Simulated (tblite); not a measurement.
# IPEA1-xTB run of [SiH3O4]− (SMILES [O-][Si](O)(O)O)

What is the vertical singlet–triplet gap of [SiH3O4]− at IPEA1-xTB? 

The results are computed with tblite 0.8.0.

8 further runs of the same task are left out: 8 set aside as unsound or not needed.

## 1. Starting point

[SiH3O4]−: 8 atoms, total charge -1, spin state singlet. SMILES: `[O-][Si](O)(O)O`. The coordinates come from a PBE0-D4/def2-TZVPD relaxation. This is one conformer, not always the lowest.

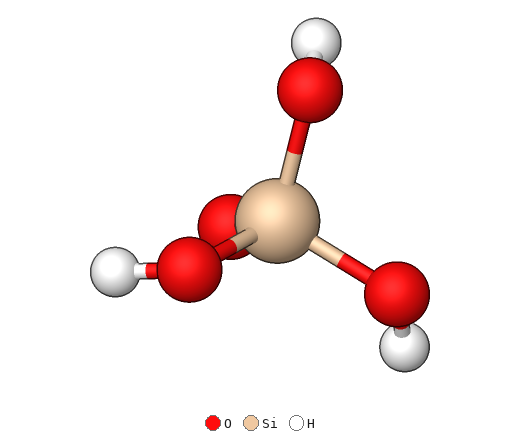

Viewed from a chosen angle; oxygen red, silicon light orange, hydrogen white.

## 2. Energy and gradient at IPEA1-xTB

File molecule.xyz:

```xyz
8

O     -1.413500     0.197800     0.825000
Si    -0.078000     0.010900     0.045600
O      1.319300     0.127500     0.978800
O      0.191900     1.122100    -1.191000
O      0.099000    -1.475100    -0.727300
H      1.074100     0.563800     1.796600
H     -0.653700     1.525800    -1.393900
H     -0.539100    -2.072800    -0.333900
```

File xtb_job.py:

```python
import json
import numpy as np
from tblite.interface import Calculator
from tblite.interface import symbols_to_numbers

symbols = list(map(str, np.loadtxt("molecule.xyz", skiprows=2, usecols=0, dtype=str, ndmin=1)))
numbers = np.array(symbols_to_numbers(symbols))
positions = np.loadtxt("molecule.xyz", skiprows=2, usecols=(1, 2, 3), ndmin=2) / 0.5291772

tb = Calculator("IPEA1-xTB", numbers, positions, charge=-1, uhf=0)
tb.set("accuracy", 0.1)
tb.add("spin-polarization", 1.0)
res = tb.singlepoint()

print(f"Total energy: {res.get('energy') * 27.211386:.8f} eV")
eps = np.atleast_2d(res.get("orbital-energies")) * 27.211386
occ = np.atleast_2d(res.get("orbital-occupations"))
filled = occ.sum(axis=0) if eps.shape[0] == 1 else occ[0]
homo = np.nonzero(filled > 0.5)[0].max()
print("  MO   occupation   energy/eV")
for i in range(max(0, homo - 4), min(eps.shape[1], homo + 5)):
    print(f"{i + 1:4d} {filled[i]:10.4f} {eps[0, i]:12.4f}")
mu = res.get("dipole") * 2.541746
print(f"|mu|: {np.linalg.norm(mu):.4f} D, components " + " ".join(f"{c:.4f}" for c in mu))
q = res.get("charges")
g = res.get("gradient")
print("atom     charge      dE/dx        dE/dy        dE/dz   (Eh/bohr)")
for i, s in enumerate(symbols):
    print(f"{s:<2}{i + 1:<3} {q[i]:9.4f} {g[i, 0]:12.7f} {g[i, 1]:12.7f} {g[i, 2]:12.7f}")
print(f"gradient norm {np.linalg.norm(g):.6f} Eh/bohr")
out = {k: np.asarray(res.get(k)).tolist() for k in ("energy", "gradient", "charges", "dipole", "orbital-energies", "orbital-occupations")}
out.update(symbols=symbols, positions=(positions * 0.529177210903).tolist())
json.dump(out, open("results.json", "w"))
```

Started as:

```
$ python xtb_job.py
```

The log of the run:

```text
------------------------------------------------------------
  cycle        total energy    energy error   density error
------------------------------------------------------------
      1     -22.75223125884  -2.2883213E+01   4.5703633E-01
      2     -22.95950581135  -2.0727455E-01   2.5188815E-01
      3     -22.92862769853   3.0878113E-02   1.3261706E-01
      4     -23.00793060351  -7.9302905E-02   1.8593346E-02
      5     -23.00911948947  -1.1888860E-03   8.0385216E-03
      6     -23.00974353306  -6.2404359E-04   1.5806763E-03
      7     -23.00975548959  -1.1956535E-05   3.4700675E-04
      8     -23.00975551680  -2.7208333E-08   2.0718014E-04
      9     -23.00975593568  -4.1888385E-07   2.2279061E-05
     10     -23.00975593979  -4.1022616E-09   4.4280179E-06
     11     -23.00975593989  -1.0295409E-10   1.2946074E-07
------------------------------------------------------------

 total:                                   0.014 sec
Total energy: -626.12735065 eV
  MO   occupation   energy/eV
  12     1.0000      -8.7559
  13     1.0000      -7.8656
  14     1.0000      -7.1197
  15     1.0000      -6.9159
  16     1.0000      -6.9157
  17     0.0000      -1.6211
  18     0.0000       1.2441
  19     0.0000       1.2445
  20     0.0000       1.9373
|mu|: 0.6461 D, components 0.5533 -0.0766 -0.3246
atom     charge      dE/dx        dE/dy        dE/dz   (Eh/bohr)
O 1     -0.4968   -0.0227952    0.0031875    0.0132953
Si2      0.1297    0.0068564   -0.0009488   -0.0040259
O 3     -0.3871    0.0236889   -0.0047296   -0.0009555
O 4     -0.3872    0.0175155    0.0080876   -0.0144985
O 5     -0.3872    0.0136409   -0.0110727   -0.0165610
H 6      0.1762   -0.0176231    0.0020010   -0.0003848
H 7      0.1762   -0.0115393   -0.0062257    0.0119350
H 8      0.1762   -0.0097443    0.0097005    0.0111955
gradient norm 0.058855 Eh/bohr
```

Run time: 0.27 s. Hardware: 1 thread of Intel Xeon at 2.50GHz (Skylake/Cascade Lake), shared host.

## 3. The triplet at the same level

molecule.xyz is that of step 2.

File xtb_job.py:

```python
"""IPEA1-xTB energy and gradient with ASE"""
import json
import numpy as np
from ase.io import read
from tblite.ase import TBLite
from ase.units import kJ, mol as mol_
from ase.units import Debye

mol = read("molecule.xyz")
start = mol.get_positions()

mol.calc = TBLite(
    method="IPEA1-xTB",
    charge=-1,
    multiplicity=3,
    accuracy=0.1,
    spin_polarization=1.0,
    verbosity=0,
)
print(f"Energy: {mol.get_potential_energy() / (kJ / mol_):.6f} kJ/mol")
print(f"Dipole: {np.linalg.norm(mol.get_dipole_moment()) / Debye:.4f} D")
print("Charges:", np.round(mol.get_charges(), 4))
print("Forces (eV/angstrom):")
for a, F in zip(mol, mol.get_forces()):
    print(f"{a.symbol:<2} {F[0]:11.6f} {F[1]:11.6f} {F[2]:11.6f}")
json.dump(dict(energy=mol.get_potential_energy(), forces=mol.get_forces().tolist(), dipole=mol.get_dipole_moment().tolist(), charges=mol.get_charges().tolist(),
               symbols=mol.get_chemical_symbols(), start=start.tolist(), final=mol.positions.tolist()), open("results.json", "w"))
```

Started as:

```
$ python xtb_job.py
```

The log of the run:

```text
Energy: -59847.761793 kJ/mol
Dipole: 0.8688 D
Charges: [-0.3696  0.195  -0.3436 -0.3435 -0.3436  0.0684  0.0684  0.0684]
Forces (eV/angstrom):
O    -0.534165    0.075299    0.311335
Si    1.733717   -0.243963   -1.010345
O    -1.500932    0.308760    0.037049
O    -1.104073   -0.535657    0.916720
O    -0.845305    0.712326    1.061344
H     1.043750   -0.126224    0.066679
H     0.664562    0.408720   -0.707350
H     0.542445   -0.599260   -0.675432
```

Run time: 1.4 s. Hardware: 1 thread of Intel Xeon at 2.50GHz (Skylake/Cascade Lake), shared host.

## 4. Results

Level: IPEA1-xTB.

| quantity | value |
| --- | --- |
| singlet: total energy | -23.00976 Eh |
| singlet: HOMO energy | -6.92 eV |
| singlet: LUMO energy | -1.62 eV |
| singlet: HOMO–LUMO gap | 5.29 eV |
| singlet: largest force on an atom | 1.367 eV/Å |
| triplet: total energy | -22.79481 Eh |
| triplet: largest force on an atom | 2.021 eV/Å |
| vertical energy of the triplet above the singlet | 5.849 eV |

In words: At this shape the triplet lies 5.85 eV (135 kcal/mol) above the singlet. For an anion a state so high probably lies above electron detachment. The largest force (singlet) is 1.37 eV/Å: the shape isn't a stationary point for this species at this level. Mulliken charges (singlet) run from -0.50 on O1 to +0.18 on H8. Mulliken charges (triplet) run from -0.37 on O1 to +0.19 on Si2.
